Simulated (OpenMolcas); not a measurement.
**Run report: Tm³⁺ complex, multiconfigurational calculation**

- system: Tm³⁺ with 8 ligands (F; cube, 2.45 Å), neutralised by 8 outer point charges of +0.62 e, whose field is part of the energies.
- method: state-averaged CASSCF, active space 12 electrons in the shell 4f, basis ANO-RCC-VDZP on the metal and ANO-RCC-VDZP on the ligands, DKH2 scalar Hamiltonian, spin-orbit coupling by RASSI with atomic mean-field integrals (OpenMolcas)

**Input**
```
&GATEWAY
Coord
9

Tm 0.0 0.0 0.0
F 1.414508 1.414508 1.414508
F 1.414508 1.414508 -1.414508
F 1.414508 -1.414508 1.414508
F 1.414508 -1.414508 -1.414508
F -1.414508 1.414508 1.414508
F -1.414508 1.414508 -1.414508
F -1.414508 -1.414508 1.414508
F -1.414508 -1.414508 -1.414508
Basis=Tm.ANO-RCC-VDZP,F.ANO-RCC-VDZP
Group=XYZ
NoMove
AngMom=0.0 0.0 0.0
AMFI
RICD
XField
4 Angstrom 0
2.800149 2.800149 2.800149 0.625000
2.800149 2.800149 -2.800149 0.625000
2.800149 -2.800149 2.800149 0.625000
2.800149 -2.800149 -2.800149 0.625000
&SEWARD
&RASSCF
FileOrb=start.orb
Symmetry=1
Spin=3
nActEl=12 0 0
Inactive=35 32
Ras2=0 7
CIRoot=21 21 1
SDav=21
CIMx=300
Iter=150 100
PrWF=0.3
OrbListing=Nothing
MaxOrb=0
LevShft=1.0
>>> COPY $Project.JobIph JOB001
&RASSCF
FileOrb=start.orb
Symmetry=1
Spin=1
nActEl=12 0 0
Inactive=35 32
Ras2=0 7
CIRoot=28 28 1
SDav=28
CIMx=300
Iter=150 100
PrWF=0.3
OrbListing=Nothing
MaxOrb=0
CIOnly
LevShft=1.0
>>> COPY $Project.JobIph JOB002
&RASSI
NrOfJobIphs=2 21 27
1 2 3 4 5 6 7 8 9 10 11 12 13 14 15 16 17 18 19 20 21
1 2 3 4 5 6 7 8 9 10 11 12 13 14 15 16 17 18 19 20 21 22 23 24 25 26 27
IphNames
JOB001
JOB002
EJob
SpinOrbit
DIPRint=1.0
SOCoupling=1000.0
Subsets=2
Property=9
'ANGMOM' 1 'ANGMOM' 2 'ANGMOM' 3 'MLTPL  1' 1 'MLTPL  1' 2 'MLTPL  1' 3
'AMFI' 1 'AMFI' 2 'AMFI' 3
SOProperty=3
'ANGMOM' 1 'ANGMOM' 2 'ANGMOM' 3
```

The file start.orb holds starting orbitals from an earlier step. A driver script formed the levels outside the program, from RASSI's spin-orbit matrix and the active-space energies, averaged over the components of each term or state.

Run as:
```bash
OMP_NUM_THREADS=1 MOLCAS_MEM=2457 MOLCAS_PROJECT=a pymolcas a.inp > a.log  # once for each step of the input, in one work folder
```

**The program's output (extracts)**
```
--- SEWARD ---
Basis set label: TM.ANO-RCC...7S6P4D2F1G.

      Electronic valence basis set:
      ------------------
      Associated Effective Charge  69.000000 au
      Associated Actual Charge     69.000000 au
      Nuclear Model: Point charge

      Shell  nPrim  nBasis  Cartesian Spherical Contaminant
         s      25       7        X
         p      22       6        X
         d      15       4                 X
         f      11       2                 X
         g       4       1                 X
                  Relativistic Douglas-Kroll-Hess integrals:
                    - DKH order of Hamiltonian: 2
                    - DKH order of Properties : 0
                  Atomic mean-field integrals
--- RASSCF ---
Wave function specifications:
      -----------------------------

      Number of closed shell electrons         134
      Number of electrons in active shells      12
      Max number of holes in RAS1 space          0
      Max nr of electrons in RAS3 space          0
      Number of inactive orbitals               67
      Number of active orbitals                  7
      Number of secondary orbitals             106
      Spin quantum number                      1.0
      State symmetry                             1
Orbital specifications:
      -----------------------

      Symmetry species                           1   2
                                                ag  au
      Frozen orbitals                            0   0
      Inactive orbitals                         35  32
      Active orbitals                            0   7
      RAS1 orbitals                              0   0
      RAS2 orbitals                              0   7
      RAS3 orbitals                              0   0
      Secondary orbitals                        57  49
      Deleted orbitals                           0   0
      Number of basis functions                 92  88
      Number of CSFs                            21
      Number of root(s) required                21
      Iter CI   SX   CI       RASSCF       Energy    max ROT     max BLB   max BLB  Level Ln srch  Step   QN
          iter iter root      energy       change     param      element    value   shift minimum  type update
 Nr of preliminary CI iterations:   1
      Total energies have been shifted. Add               -14000.00 au
        1   1    9    0  -352.13652384    0.00E+00  -4.77E-02   34  41 2  4.18E-01*  1.73   0.00    SX    NO
        2   1   10    0  -353.09371512   -9.57E-01* -2.69E-02   36  43 2 -1.45E-01*  1.15   0.00    SX    NO
        3   1    9    0  -353.27226316   -1.79E-01* -1.18E-02   34  41 2  9.56E-02*  1.23   0.00    SX    NO
        4   1    9    0  -353.29537130   -2.31E-02*  9.13E-03   36  43 2 -7.04E-02*  1.08   0.00    SX    NO
        5   1    9    0  -353.30390072   -8.53E-03*  3.95E-03   34  41 2  5.10E-02*  1.16   0.85    QN   YES
        6   1    9    0  -353.30885849   -4.96E-03* -3.00E-03   34  41 2  1.63E-02*  1.12   1.79    LS   YES
        7   1    8    0  -353.31005801   -1.20E-03*  1.34E-03   34  41 2 -1.00E-02*  1.10   1.04    QN   YES
        8   1    8    0  -353.31052531   -4.67E-04*  8.59E-04   10  47 2 -4.06E-03*  1.10   1.65    LS   YES
        9   1    8    0  -353.31061097   -8.57E-05* -5.20E-04   14  53 2 -3.80E-03*  1.11   1.01    QN   YES
       10   1    7    0  -353.31067998   -6.90E-05* -3.27E-04   36  43 2  1.24E-03*  1.11   1.63    LS   YES
       11   1    7    0  -353.31069212   -1.21E-05* -1.21E-04   15  50 1  7.61E-04*  1.11   1.00    QN   YES
       12   1    7    0  -353.31069887   -6.75E-06*  1.81E-04   29  80 2  4.35E-04*  1.11   2.50    LS   YES
       13   1    7    0  -353.31070246   -3.59E-06* -4.27E-05   11  51 2  4.15E-04*  1.11   0.96    QN   YES
       14   1    6    0  -353.31070306   -6.04E-07* -2.54E-05   11  51 2  1.31E-04*  1.11   1.59    LS   YES
       15   1    6    0  -353.31070315   -8.93E-08* -1.49E-05   38  45 2  1.50E-04*  1.11   1.00    QN   YES
       16   1    5    0  -353.31070321   -5.96E-08* -8.78E-06   13  53 2 -3.46E-05   1.11   1.32    QN   YES
       17   1    5    0  -353.31070321    1.86E-10  -1.36E-06   34  41 2 -7.80E-06   1.11   0.31    QN   YES
      Convergence after 17 iterations
       18   1    5    0  -353.31070321   -8.35E-10  -1.36E-06   34  41 2 -5.43E-06   1.11   0.31    QN   YES
      Natural orbitals and occupation numbers for root  1
      sym 2:   1.311317   1.311317   2.000000   1.844341   1.844341   1.844342   1.844342
      Natural orbitals and occupation numbers for root  2
      sym 2:   1.844341   1.311317   1.844342   1.311317   1.844342   2.000000   1.844341
      Natural orbitals and occupation numbers for root  3
      sym 2:   1.844342   1.311317   1.844342   1.844342   2.000000   1.844342   1.311317
::    RASSCF root number  1 Total energy: -14353.34751842
::    RASSCF root number  2 Total energy: -14353.34751842
::    RASSCF root number  3 Total energy: -14353.34751842
::    RASSCF root number  4 Total energy: -14353.34704999
::    RASSCF root number  5 Total energy: -14353.34704999
::    RASSCF root number  6 Total energy: -14353.34704999
::    RASSCF root number  7 Total energy: -14353.34631330
::    RASSCF root number  8 Total energy: -14353.34631330
::    RASSCF root number  9 Total energy: -14353.34631321
::    RASSCF root number 10 Total energy: -14353.34631321
::    RASSCF root number 11 Total energy: -14353.34631321
::    RASSCF root number 12 Total energy: -14353.31077499
::    RASSCF root number 13 Total energy: -14353.31077499
::    RASSCF root number 14 Total energy: -14353.31077499
::    RASSCF root number 15 Total energy: -14353.31072982
::    RASSCF root number 16 Total energy: -14353.31072982
::    RASSCF root number 17 Total energy: -14353.31072982
::    RASSCF root number 18 Total energy: -14353.31031341
::    RASSCF root number 19 Total energy: -14353.17822273
::    RASSCF root number 20 Total energy: -14353.17822273
::    RASSCF root number 21 Total energy: -14353.17822273
--- RASSCF ---
Wave function specifications:
      -----------------------------

      Number of closed shell electrons         134
      Number of electrons in active shells      12
      Max number of holes in RAS1 space          0
      Max nr of electrons in RAS3 space          0
      Number of inactive orbitals               67
      Number of active orbitals                  7
      Number of secondary orbitals             106
      Spin quantum number                      0.0
      State symmetry                             1
Orbital specifications:
      -----------------------

      Symmetry species                           1   2
                                                ag  au
      Frozen orbitals                            0   0
      Inactive orbitals                         35  32
      Active orbitals                            0   7
      RAS1 orbitals                              0   0
      RAS2 orbitals                              0   7
      RAS3 orbitals                              0   0
      Secondary orbitals                        57  49
      Deleted orbitals                           0   0
      Number of basis functions                 92  88
      Number of CSFs                            28
      Number of root(s) required                28
      Iter CI   SX   CI       RASSCF       Energy    max ROT     max BLB   max BLB  Level Ln srch  Step   QN
          iter iter root      energy       change     param      element    value   shift minimum  type update
 Nr of preliminary CI iterations:   1
        1   1    0    0-14353.22585654    0.00E+00   0.00E+00   38  45 2 -7.75E-03*  0.00   0.00    SX    NO
      Natural orbitals and occupation numbers for root  1
      sym 2:   1.732790   0.886637   1.971665   1.732790   1.971665   1.971665   1.732790
      Natural orbitals and occupation numbers for root  2
      sym 2:   1.955046   1.313601   1.731352   1.731353   1.313601   1.955046   2.000000
      Natural orbitals and occupation numbers for root  3
      sym 2:   1.908088   1.763089   1.328823   1.328823   1.763089   1.908088   2.000000
::    RASSCF root number  1 Total energy: -14353.30737911
::    RASSCF root number  2 Total energy: -14353.30620685
::    RASSCF root number  3 Total energy: -14353.30620685
::    RASSCF root number  4 Total energy: -14353.30620685
::    RASSCF root number  5 Total energy: -14353.30536955
::    RASSCF root number  6 Total energy: -14353.30536955
::    RASSCF root number  7 Total energy: -14353.30515921
::    RASSCF root number  8 Total energy: -14353.30515921
::    RASSCF root number  9 Total energy: -14353.30515921
::    RASSCF root number 10 Total energy: -14353.21988643
::    RASSCF root number 11 Total energy: -14353.21988643
::    RASSCF root number 12 Total energy: -14353.21988643
::    RASSCF root number 13 Total energy: -14353.21905193
::    RASSCF root number 14 Total energy: -14353.21905193
::    RASSCF root number 15 Total energy: -14353.19309209
::    RASSCF root number 16 Total energy: -14353.19296667
::    RASSCF root number 17 Total energy: -14353.19296667
::    RASSCF root number 18 Total energy: -14353.19296667
::    RASSCF root number 19 Total energy: -14353.19284098
::    RASSCF root number 20 Total energy: -14353.19284098
::    RASSCF root number 21 Total energy: -14353.19284098
::    RASSCF root number 22 Total energy: -14353.19204833
::    RASSCF root number 23 Total energy: -14353.19202916
::    RASSCF root number 24 Total energy: -14353.19202916
::    RASSCF root number 25 Total energy: -14353.19202916
::    RASSCF root number 26 Total energy: -14353.19202069
::    RASSCF root number 27 Total energy: -14353.19202069
::    RASSCF root number 28 Total energy: -14352.97131292
--- RASSI ---
SPIN-FREE ENERGIES:
  (Shifted by EMIN (a.u.) =     -14353.3475184202)

 SF State       Relative EMIN(au)   Rel lowest level(eV)    D:o, cm**(-1)

     1             0.0000000000        0.0000000000              0.0000
     2             0.0000000000        0.0000000000              0.0000
     3             0.0000000000        0.0000000000              0.0000
     4             0.0004684268        0.0127465429            102.8078
     5             0.0004684268        0.0127465429            102.8078
     6             0.0004684268        0.0127465429            102.8078
     7             0.0012051197        0.0327929780            264.4932
     8             0.0012051197        0.0327929780            264.4932
     9             0.0012052070        0.0327953525            264.5124
    10             0.0012052070        0.0327953525            264.5124
    11             0.0012052070        0.0327953525            264.5124
    12             0.0367434313        0.9998396998           8064.2510
    13             0.0367434313        0.9998396998           8064.2510
    14             0.0367434313        0.9998396998           8064.2510
    15             0.0367886048        1.0010689342           8074.1655
    16             0.0367886048        1.0010689342           8074.1655
    17             0.0367886048        1.0010689342           8074.1655
    18             0.0372050074        1.0123998260           8165.5553
    22             0.0401393698        1.0922478946           8809.5734
    23             0.0413116298        1.1241467148           9066.8547
    24             0.0413116298        1.1241467148           9066.8547
    25             0.0413116298        1.1241467148           9066.8547
    26             0.0421489293        1.1469307941           9250.6207
    27             0.0421489293        1.1469307941           9250.6207
    28             0.0423592614        1.1526542241           9296.7833
    29             0.0423592614        1.1526542241           9296.7833
    30             0.0423592614        1.1526542241           9296.7833
    31             0.1276320421        3.4730447955          28011.9954
    32             0.1276320421        3.4730447955          28011.9954
    33             0.1276320421        3.4730447955          28011.9954
    34             0.1284665464        3.4957528143          28195.1479
    35             0.1284665464        3.4957528143          28195.1479
    36             0.1544263801        4.2021558742          33892.6728
    37             0.1545518020        4.2055687796          33920.1998
    38             0.1545518020        4.2055687796          33920.1998
    39             0.1545518020        4.2055687796          33920.1998
    40             0.1546774961        4.2089890890          33947.7864
    41             0.1546774961        4.2089890890          33947.7864
    42             0.1546774961        4.2089890890          33947.7864
    43             0.1554701468        4.2305582153          34121.7532
Eigenvalues of complex Hamiltonian:
   -----------------------------------
  (Shifted by EMIN (a.u.) =     -14353.3475184202)

 SO State       Relative EMIN(au)   Rel lowest level(eV)    D:o, cm**(-1)

     1            -0.0319890221        0.0000000000              0.0000
     2            -0.0317681237        0.0060109498             48.4816
     3            -0.0317681235        0.0060109566             48.4816
     4            -0.0317681235        0.0060109566             48.4816
     5            -0.0316068305        0.0103999614             83.8813
     6            -0.0316068304        0.0103999661             83.8814
     7            -0.0310128729        0.0265623712            214.2400
     8            -0.0310128729        0.0265623719            214.2400
     9            -0.0310128730        0.0265623701            214.2400
    10            -0.0309267610        0.0289055971            233.1394
    11            -0.0309208525        0.0290663747            234.4361
    12            -0.0309208525        0.0290663745            234.4361
    13            -0.0309208525        0.0290663763            234.4361
    14            -0.0015590017        0.8280430377           6678.6175
    15            -0.0009546723        0.8444876797           6811.2525
    16            -0.0009546723        0.8444876797           6811.2525
    17            -0.0009546722        0.8444876806           6811.2525
    18            -0.0004674787        0.8577448913           6918.1791
    19            -0.0004674788        0.8577448904           6918.1791
    20            -0.0002969475        0.8623852833           6955.6064
    21            -0.0002969474        0.8623852840           6955.6064
    22            -0.0002969474        0.8623852839           6955.6064
    23             0.0065573843        1.0489011535           8459.9583
    24             0.0065573843        1.0489011536           8459.9583
    25             0.0065573845        1.0489011588           8459.9584
    26             0.0066679205        1.0519089958           8484.2182
    27             0.0066679205        1.0519089959           8484.2182
    28             0.0066679208        1.0519090027           8484.2183
    29             0.0071093396        1.0639206220           8581.0985
    30             0.0071093395        1.0639206198           8581.0985
    31             0.0071343001        1.0645998307           8586.5767
    32             0.0071343001        1.0645998315           8586.5767
    33             0.0071343000        1.0645998295           8586.5767
    34             0.0290434112        1.6607771162          13395.0708
    35             0.0290434112        1.6607771151          13395.0708
    36             0.0293500963        1.6691224431          13462.3804
    37             0.0293500964        1.6691224462          13462.3804
    38             0.0293500964        1.6691224462          13462.3804
    39             0.0298063290        1.6815371661          13562.5119
    40             0.0298063290        1.6815371664          13562.5119
    41             0.0298063290        1.6815371666          13562.5119
Weights of the five most important spin-orbit-free states for each spin-orbit state.

 SO State  Total energy (au)           Spin-free states, spin, and weights
 -------------------------------------------------------------------------------------------------------
    1        -0.031989       1 1.0  0.3311    2 1.0  0.3311    3 1.0  0.3311   43 0.0  0.0064   13 1.0  0.0000
    2        -0.031768       2 1.0  0.2773    1 1.0  0.2773    4 1.0  0.2072    5 1.0  0.2065    8 1.0  0.0231
    3        -0.031768       3 1.0  0.2773    2 1.0  0.2675    6 1.0  0.2065    4 1.0  0.1863    5 1.0  0.0220
    4        -0.031768       3 1.0  0.2773    1 1.0  0.2675    6 1.0  0.2073    5 1.0  0.1863    4 1.0  0.0213
    5        -0.031607       5 1.0  0.3640    4 1.0  0.3623    3 1.0  0.1521    2 1.0  0.0387    1 1.0  0.0375
    6        -0.031607       6 1.0  0.4840    4 1.0  0.1223    5 1.0  0.1207    1 1.0  0.1147    2 1.0  0.1135
    7        -0.031013       9 1.0  0.2349   11 1.0  0.2309    8 1.0  0.2214    7 1.0  0.0760    3 1.0  0.0589
    8        -0.031013      10 1.0  0.2301    7 1.0  0.1961   11 1.0  0.1778    8 1.0  0.1012    9 1.0  0.0674
    9        -0.031013      10 1.0  0.2357    7 1.0  0.1740    9 1.0  0.1729    8 1.0  0.1236   11 1.0  0.0664
   10        -0.030927       9 1.0  0.2729   10 1.0  0.2729   11 1.0  0.2729    6 1.0  0.0582    5 1.0  0.0582
   11        -0.030921       7 1.0  0.3398   10 1.0  0.1943    9 1.0  0.1864    8 1.0  0.1149    6 1.0  0.0583
   12        -0.030921       7 1.0  0.3372   11 1.0  0.2012    9 1.0  0.1849    8 1.0  0.1175    6 1.0  0.0580
```

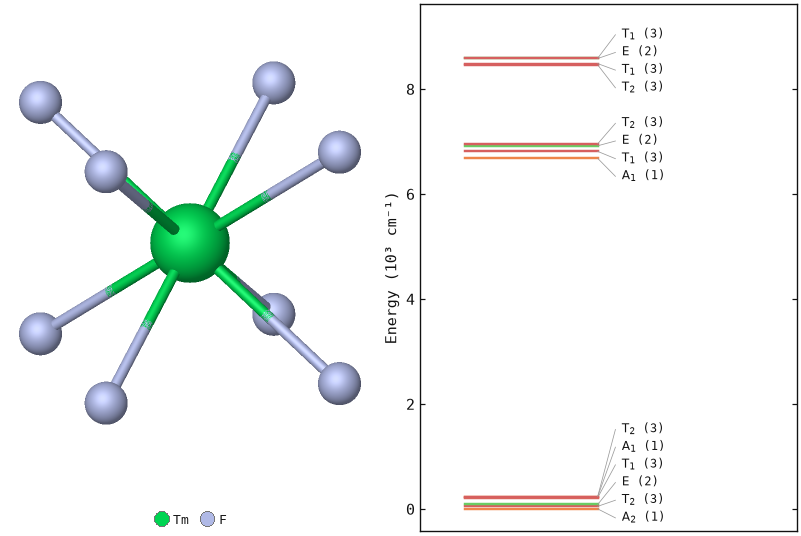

*Tm³⁺ (4f¹²) with 8 ligands, F⁻, at 2.45 Å (arrangement: cube, Oh), neutralised by outer point charges of +0.62 e, and its levels. Labels give the representation in O, Td, D4 or D3 as the site allows (double group for half-integer spin) where it could be assigned and, in brackets, the degeneracy; spin-free states, where drawn, share the zero of the spin-orbit levels.*

The ground level is A₂, non-degenerate, 99 % from states of spin multiplicity 3 (of the 28 states of multiplicity 1, 27 enter the spin-orbit step). The next level lies at 48 cm⁻¹ (T₂). The lowest J multiplet spreads over 234 cm⁻¹. The active orbitals hold 100 % metal character (Löwdin), and the Mulliken charge of the metal is +2.63.

**Summary**

- outcome: converged
- energy of the lowest spin-free term: −14353.34752 hartree
- energy of the lowest spin-orbit level: −14353.37951 hartree
- largest spread among components of a term: 0.0 cm⁻¹
- hardware: 1 thread of Arm Neoverse V1, 24 GiB of memory available, shared host
- wall time: 41 s
- peak memory: 0.6 GiB

**Remarks**

Without dynamic correlation the splittings between terms come out too large, often by 20 to 50 %. Limits: distances are set from ionic radii, not optimised.
